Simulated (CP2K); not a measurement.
**NEXAFS of thiirane from linear-response TDDFT**

Where do the core excitations of thiirane lie (S L₂,₃ and C K edges), and which settings decide that?

Main program and level: CP2K 2026.2; linear-response TDDFT with core-valence separation, all-electron GAPW.

**1. Set-up**

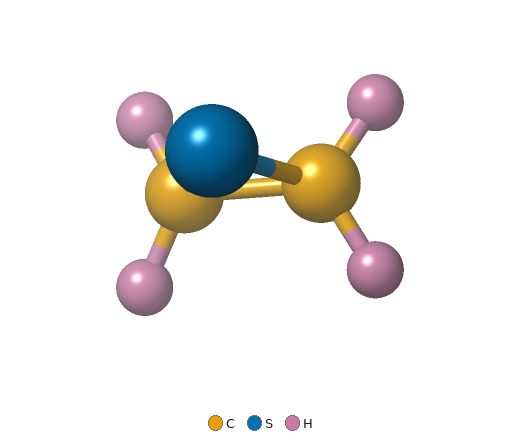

Start, viewed tilted; carbon orange, sulfur blue, hydrogen pink.

Bond lengths: C1–C2 1.496 Å, C1–S3 1.725 Å, C2–S3 1.725 Å, C1–H4 1.083 Å, C1–H5 1.083 Å, C2–H6 1.083 Å, C2–H7 1.083 Å. Angles: C1–C2–S3 64.3°, C1–C2–H6 118.4°, C1–C2–H7 118.4°, S3–C2–H6 115.7°, S3–C2–H7 115.7°, H6–C2–H7 114.8°, C2–C1–S3 64.3°, C2–C1–H4 118.4°, C2–C1–H5 118.4°, S3–C1–H4 115.7°, S3–C1–H5 115.7°, H4–C1–H5 114.8°, C1–S3–C2 51.4°.

**2. Geometry**

The start structure is a rough guess, built from the bonding pattern.

Input file run.inp:

```
&GLOBAL
  PROJECT mol
  RUN_TYPE GEO_OPT
  PRINT_LEVEL LOW
&END GLOBAL
&MOTION
  &GEO_OPT
    OPTIMIZER BFGS
    MAX_ITER 60
    MAX_FORCE 6.0E-4
    MAX_DR 6.0E-3
    RMS_DR 3.0E-3
  &END GEO_OPT
&END MOTION
&FORCE_EVAL
  &DFT
    BASIS_SET_FILE_NAME BASIS_MOLOPT_UZH
    POTENTIAL_FILE_NAME POTENTIAL_UZH
    CHARGE 0
    &MGRID
      CUTOFF 320
      REL_CUTOFF 40
    &END MGRID
    &SCF
      EPS_SCF 1.0E-6
      MAX_SCF 60
    &END SCF
    &XC
      &XC_FUNCTIONAL PBE
      &END XC_FUNCTIONAL
    &END XC
  &END DFT
  &SUBSYS
    &CELL
      ABC 10 10 10
      PERIODIC XYZ
    &END CELL
    &TOPOLOGY
      &CENTER_COORDINATES
      &END CENTER_COORDINATES
    &END TOPOLOGY
    &COORD
      C     0.748100   -0.059600   -0.028900
      C    -0.747600   -0.036000   -0.062300
      S    -0.006000    1.076700    1.027900
      H     1.239600   -0.894900    0.453500
      H     1.289000    0.364500   -0.865400
      H    -1.236900    0.404400   -0.921800
      H    -1.286200   -0.855100    0.397000
    &END COORD
    &KIND C
      BASIS_SET TZV2P-MOLOPT-PBE-GTH-q4
      POTENTIAL GTH-PBE-q4
    &END KIND
    &KIND S
      BASIS_SET TZV2P-MOLOPT-PBE-GTH-q6
      POTENTIAL GTH-PBE-q6
    &END KIND
    &KIND H
      BASIS_SET TZV2P-MOLOPT-PBE-GTH-q1
      POTENTIAL GTH-PBE-q1
    &END KIND
  &END SUBSYS
&END FORCE_EVAL
```

Run with:

```sh
> OMP_NUM_THREADS=2 cp2k.psmp -i run.inp -o run.out
```

Numbers of over 12 decimals in the logs are rounded to 6 here.

Log:

```text
 [... set-up and first SCF ...]
    14 DIIS/Diag.  0.22E-06    0.4     0.00000024       -23.9277839865 -1.78E-12
  *** SCF run converged in    14 steps ***
  Electronic density on regular grids:        -17.9999999999        0.0000000001
  Core density on regular grids:               17.9999999984       -0.0000000016
  Total charge density on r-space grids:       -0.0000000015
  Total charge density g-space grids:          -0.0000000015
  Overlap energy of the core charge distribution:               1.61028e-06
[...]
Total charge density on r-space grids:       -0.0000000016
  Total charge density g-space grids:          -0.0000000016
  Overlap energy of the core charge distribution:               1.29133e-06
  Self energy of the core charge distribution:                -56.461581
  Core Hamiltonian energy:                                     15.676754
  Hartree energy:                                              23.992443
  Exchange-correlation energy:                                 -7.141775
  Total energy:                                               -23.934158
 ENERGY| Total FORCE_EVAL ( QS ) energy [hartree]            -23.934158
```

Elapsed: 34 s, on 2 threads of Arm Neoverse V1, shared host; peak memory 0.58 GiB; 63 s of CPU time.

The optimisation converged. Bond lengths (Å): C1–C2 1.490, C1–S3 1.821, C2–S3 1.820, C–H 1.091.

**3. S L₂,₃ edge, PBEh(45%), aug-cc-pVTZ**

One atom of each bonding pattern is excited: S3 (bonded to 2 C).

Input file run.inp:

```
&GLOBAL
  PROJECT mol
  RUN_TYPE ENERGY
  PRINT_LEVEL LOW
&END GLOBAL
&FORCE_EVAL
  &DFT
    BASIS_SET_FILE_NAME EMSL_BASIS_SETS
    POTENTIAL_FILE_NAME POTENTIAL
    AUTO_BASIS RI_XAS MEDIUM
    CHARGE 0
    &MGRID
      CUTOFF 300
      REL_CUTOFF 50
      NGRIDS 5
    &END MGRID
    &QS
      METHOD GAPW
    &END QS
    &POISSON
      PERIODIC NONE
      PSOLVER WAVELET
    &END POISSON
    &SCF
      SCF_GUESS ATOMIC
      EPS_SCF 1.0E-07
      MAX_SCF 60
    &END SCF
    &RELATIVISTIC
      METHOD ZORA
      ZORA_TYPE MP
      TRANSFORMATION ATOM
    &END RELATIVISTIC
    &XC
      &XC_FUNCTIONAL
        &HYB_GGA_XC_PBEH
          _BETA 0.45
        &END HYB_GGA_XC_PBEH
      &END XC_FUNCTIONAL
      &HF
        FRACTION 0.45
        &MEMORY
          MAX_MEMORY 3000
        &END MEMORY
      &END HF
    &END XC
    &XAS_TDP
      &DONOR_STATES
        DEFINE_EXCITED BY_INDEX
        ATOM_LIST 3
        STATE_TYPES 2p
        N_SEARCH 7
        LOCALIZE
      &END DONOR_STATES
      TAMM_DANCOFF T
      N_EXCITED 16
      EXCITATIONS RCS_SINGLET
      EXCITATIONS RCS_TRIPLET
      SOC
      GRID S 150 200
      &KERNEL
        RI_REGION 3
        &XC_FUNCTIONAL
          &HYB_GGA_XC_PBEH
            _BETA 0.45
          &END HYB_GGA_XC_PBEH
        &END XC_FUNCTIONAL
        &EXACT_EXCHANGE
          FRACTION 0.45
        &END EXACT_EXCHANGE
      &END KERNEL
    &END XAS_TDP
    &LOCALIZE
    &END LOCALIZE
  &END DFT
  &SUBSYS
    &CELL
      ABC 11 11 11
      PERIODIC NONE
    &END CELL
    &TOPOLOGY
      &CENTER_COORDINATES
      &END CENTER_COORDINATES
    &END TOPOLOGY
    &COORD
      C     0.744463   -0.068392   -0.037361
      C    -0.744520   -0.042173   -0.067834
      S    -0.003549    1.146773    1.094734
      H     1.234354   -0.915281    0.444315
      H     1.283370    0.354729   -0.885903
      H    -1.232278    0.397378   -0.938758
      H    -1.281841   -0.873034    0.390807
    &END COORD
    &KIND C
      BASIS_SET aug-cc-pVTZ
      POTENTIAL ALL
    &END KIND
    &KIND S
      BASIS_SET aug-cc-pVTZ
      POTENTIAL ALL
    &END KIND
    &KIND H
      BASIS_SET aug-cc-pVTZ
      POTENTIAL ALL
    &END KIND
  &END SUBSYS
&END FORCE_EVAL
```

Log:

```text
[banner, memory and clock lines left out]
 [... set-up lines ...]
 [... banner ...]
 TOTAL NUMBERS AND MAXIMUM NUMBERS
  Total number of            - Atomic kinds:                                   3
                             - Atoms:                                          7
                             - Shell sets:                                    75
                             - Shells:                                        80
                             - Primitive Cartesian functions:                119
                             - Cartesian basis functions:                    269
                             - Spherical basis functions:                    234
  Maximum angular momentum of the orbital basis functions:                     3
 SCF PARAMETERS         Density guess:                                    ATOMIC
                        max_scf:                                              60
                        max_scf_history:                                       0
                        max_diis:                                              4
                        eps_scf:                                        1.00E-07
                        eps_scf_history:                                0.00E+00
                        eps_diis:                                       1.00E-01
                        eps_eigval:                                     1.00E-05
                        level_shift [a.u.]:                             0.000000
                        Mixing method:                           DIRECT_P_MIXING
                        No outer SCF
 Extrapolation method: initial_guess
 Number of electrons:                                                         32
 Number of occupied orbitals:                                                 16
 Number of molecular orbitals:                                                16
 Number of orbital functions:                                                234
 Number of independent orbital functions:                                    234
 SCF WAVEFUNCTION OPTIMIZATION
  Step     Update method      Time    Convergence         Total energy    Change
     1 P_Mix/Diag. 0.40E+00   25.2     0.63538081      -478.8547512866 -4.79E+02
     2 P_Mix/Diag. 0.40E+00    3.1     0.36442619      -478.4799511036  3.75E-01
     3 P_Mix/Diag. 0.40E+00    3.1     0.21091817      -478.3227082225  1.57E-01
     4 P_Mix/Diag. 0.40E+00    3.0     0.12297383      -478.2535531147  6.92E-02
     5 P_Mix/Diag. 0.40E+00    3.1     0.07376591      -478.2213732722  3.22E-02
     6 DIIS/Diag.  0.34E-02    3.0     0.04116841      -478.2055081823  1.59E-02
     7 DIIS/Diag.  0.37E-03    3.0     0.00081997      -478.1868008095  1.87E-02
     8 DIIS/Diag.  0.13E-03    3.0     0.00029400      -478.1868012780 -4.69E-07
     9 DIIS/Diag.  0.16E-03    3.1     0.00026627      -478.1868012479  3.01E-08
    10 DIIS/Diag.  0.17E-04    3.0     0.00001219      -478.1868013135 -6.56E-08
    11 DIIS/Diag.  0.43E-05    3.0     0.00000222      -478.1868013146 -1.05E-09
    12 DIIS/Diag.  0.16E-05    3.0     0.00000073      -478.1868013146 -3.22E-11
    13 DIIS/Diag.  0.52E-06    3.0     0.00000032      -478.1868013146 -4.38E-12
    14 DIIS/Diag.  0.22E-06    3.0     0.00000016      -478.1868013146 -1.19E-12
    15 DIIS/Diag.  0.45E-07    3.0     0.00000005      -478.1868013146 -5.68E-14
  *** SCF run converged in    15 steps ***
  Electronic density on regular grids:        -20.0810304794       11.9189695206
  Core density on regular grids:               32.0000000000       -0.0000000000
  Hard and soft densities (Lebedev):         -136.3255450500     -124.4065754628
  Total Rho_soft + Rho1_hard - Rho1_soft      -32.0000000666
  Total charge density (r-space):              -0.0000000666
  Total Rho_soft + Rho0_soft (g-space):        -0.0000000986
  Overlap energy of the core charge distribution:               3.62002e-06
  Self energy of the core charge distribution:               -235.810881
  Core Hamiltonian energy:                                   -242.673637
  Hartree energy:                                              65.746357
  Exchange-correlation energy:                                 -5.103588
  Hartree-Fock Exchange energy:                               -16.574149
  GAPW| Exc from hard and soft atomic rho1:                   -16.183520
  GAPW| local Eh = 1 center integrals:                        -27.587386
  Total energy:                                              -478.186801
  !===========================================================================!
  !                              XAS TDP                                      !
  !    Starting TDDFPT driven X-rays absorption spectroscopy calculations     !
  !===========================================================================!
  # Create and initialize the XAS_TDP environment
 LOCALIZE| The spread relative to a set of orbitals is computed
 LOCALIZE| Orbitals to be localized: Those with index between          1 and        7
 LOCALIZE| Spread defined by the Berry phase operator
 LOCALIZE| Optimal unitary transformation generated by Jacobi algorithm
  XAS_TDP| Reference calculation: Restricted Closed-Shell Kohn-Sham
  XAS_TDP| Tamm-Dancoff Approximation (TDA): On
  XAS_TDP| Transition Dipole Representation: VELOCITY
  XAS_TDP| EPS_PGF_XAS: 1.0E-05 (= EPS_PGF_ORB)
  XAS_TDP| EPS_FILTER: 1.0E-10
  XAS_TDP| Radial Grid(s) Info: Kind,  na,  nr
                                   S, 150, 200
  XAS_TDP| RI Region's Radius:  3.00 Ang
  XAS_TDP| XC Kernel Functional(s) used for the kernel:
 [... set-up lines ...]
  XAS_TDP| Exact Exchange Kernel: Yes
  EXACT_EXCHANGE| Scale: 0.450
  EXACT_EXCHANGE| Potential : Coulomb
  EXACT_EXCHANGE| EPS_SCREENING: 1.0E-08
  XAS_TDP| Overlap matrix occupation:  1.00
  # Localizing core orbitals for better identification
    Spread Functional     sum_in -w_i ln(|z_in|^2)    sum_in w_i(1-|z_in|^2)
                          sum_in w_i(1-|z_in|^2)/n
    Initial Spread (Berry) :                 5.2822433177        4.9108302515
                                             0.7015471788
    Localization by iterative Jacobi rotation
    Localization  for spin   1 converged in   2328 iterations
    Spread Functional     sum_in -w_i ln(|z_in|^2)    sum_in w_i(1-|z_in|^2)
                          sum_in w_i(1-|z_in|^2)/n
    Total Spread (Berry) :                   1.0026850337        0.9999794881
                                             0.1428542126
  # Diagonalize localized MOs wrt the KS matrix in the subspace of each excited
    atom for better donor state identification.
  # Assign the relevant subset of the    7  lowest energy MOs to excited atoms
                    Associated    Associated        Distance to   MO spread (Ang^2)
  Spin  MO index    atom index     atom kind    MO center (Ang)   -w_i ln(|z_ij|^2)
     1         1             3             S          6.338E-06           3.547E-03
     1         4             3             S          1.946E-03           7.582E-02
     1         5             3             S          1.514E-03           6.833E-02
     1         6             3             S          1.469E-04           6.821E-02
     1         7             3             S          9.644E-05           6.798E-02
  # Integrating the xc kernel on the atomic grids ...
      Excited atom, natoms in RI_REGION:
                 3                    7
  # Computing the RI 3-center Coulomb integrals ...
  # Computing the RI 3-center Exchange integrals for batch    1(/   1) of 1 atoms of kind: S
  # Start of calculations for donor state of type 2p for atom   3 of kind S
    The following localized MO(s) have been associated with the donor state(s)
    based on the overlap with the components of a minimal STO basis:
                                             Spin   MO index     overlap(sum)
                                                1          5          1.43618
                                                1          6          1.42692
                                                1          7          1.03932
    The next best overlap for spin 1 is 0.00460 for MO with index    4
    Mulliken population analysis retricted to the associated MO(s) yields:
                                                  Spin  MO index     charge
                                                     1         5      1.016
                                                     1         6      1.007
                                                     1         7      1.001
    Calculations done:
    First singlet XAS excitation energy (eV):                162.384699
    First triplet XAS excitation energy (eV):                162.154118
    First SOC XAS excitation energy (eV):                    161.857399
  !===========================================================================!
  !     End of TDDFPT driven X-rays absorption spectroscopy calculations      !
  !===========================================================================!
 ENERGY| Total FORCE_EVAL ( QS ) energy [hartree]           -478.186801
```

The job ended after 83 s (2 threads; peak memory 3 GiB; 2.6 min of CPU time).

234 basis functions. The leading line of an atom is its first one with 35 % of the strongest within 2.5 eV of its lowest line over the strength cut. The first lines with a strength over 0.0003, states within 0.01 eV together:

```csv
atom,energy (eV),states,"strength, one atom"
S3 (bonded to 2 C),162.01,1,0.0024
,162.13,1,0.0008
,162.43,1,0.0014
,162.66,2,0.0006
,163.18,3,0.0007
,163.25,1,0.0008
,163.32,1,0.0029
```

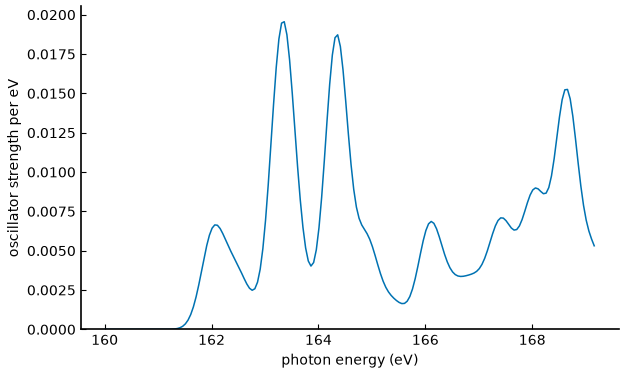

The S L₂,₃ spectrum of all atoms, Gaussian full width 0.5 eV.

**4. GW2X correction, S L₂,₃ edge**

Changed: GW2X switched on. The orbitals of the earlier run with this functional and basis are copied in, so most of the SCF is skipped.

run.inp: that of step 3 with these lines changed.

```diff
@@ -24,3 +24,3 @@
     &SCF
-      SCF_GUESS ATOMIC
+      SCF_GUESS RESTART
       EPS_SCF 1.0E-07
@@ -71,2 +71,4 @@
       &END KERNEL
+      &GW2X
+      &END GW2X
     &END XAS_TDP
```

Log:

```text
 [... SCF ...]
 Total energy:                                              -478.186801
 [...]
  # Start of calculations for donor state of type 2p for atom   3 of kind S
    The following localized MO(s) have been associated with the donor state(s)
    based on the overlap with the components of a minimal STO basis:
                                             Spin   MO index     overlap(sum)
                                                1          5          1.43618
                                                1          6          1.42692
                                                1          7          1.03932
    The next best overlap for spin 1 is 0.00460 for MO with index    4
    Mulliken population analysis retricted to the associated MO(s) yields:
                                                  Spin  MO index     charge
                                                     1         5      1.016
                                                     1         6      1.007
                                                     1         7      1.001
    - GW2X correction for donor MO with spin  1 and MO index    5:
                             iteration                convergence (eV)
                                     1                        0.656369
                                     2                        9.426331
                                     3                        1.215532
                                     4                        0.043255
[...]
Final GW2X shift for this donor MO (eV):   1.850410
    - GW2X correction for donor MO with spin  1 and MO index    6:
                             iteration                convergence (eV)
[...]
Final GW2X shift for this donor MO (eV):   1.854345
    - GW2X correction for donor MO with spin  1 and MO index    7:
                             iteration                convergence (eV)
[...]
5                        0.011104
                                     6                        0.000002
      Final GW2X shift for this donor MO (eV):   1.960182
    Calculations done:
    First singlet XAS excitation energy (eV):                164.235112
    First triplet XAS excitation energy (eV):                164.004564
    First SOC XAS excitation energy (eV):                    163.712828
    Ionization potentials for XPS (GW2X + SOC):              169.595601
                                                             168.498341
                                                             168.465770
  !===========================================================================!
  !     End of TDDFPT driven X-rays absorption spectroscopy calculations      !
  !===========================================================================!
 ENERGY| Total FORCE_EVAL ( QS ) energy [hartree]           -477.156986
```

Elapsed: 44 s, on 2 threads; peak memory 3.4 GiB.

The closing ENERGY line (-477.157 Ha) differs from the SCF total energy (-478.187 Ha); it is printed after the GW2X step and isn't used here.

The lowest line over the strength cut lies at 163.86 eV, against 162.01 eV (PBEh(45%), aug-cc-pVTZ).

Core ionisation energies at this level: S3 168.47/168.50/169.60 eV; the 2p½ level lies 1.11 eV above the 2p3/2 pair.

[end of part 1 of 3]

[Banner, clock and machine lines of the logs are left out without a mark of their own.]

[Logs are printed without paths, hosts, clocks, repeated set-up lines and the standing remarks that a program may print on its own settings, such as how far it seeks lower states.]

[Hosts, paths, dates, database ids (printed as entryN), source tags and the programs' standing remarks are cut or masked in the printed files.]
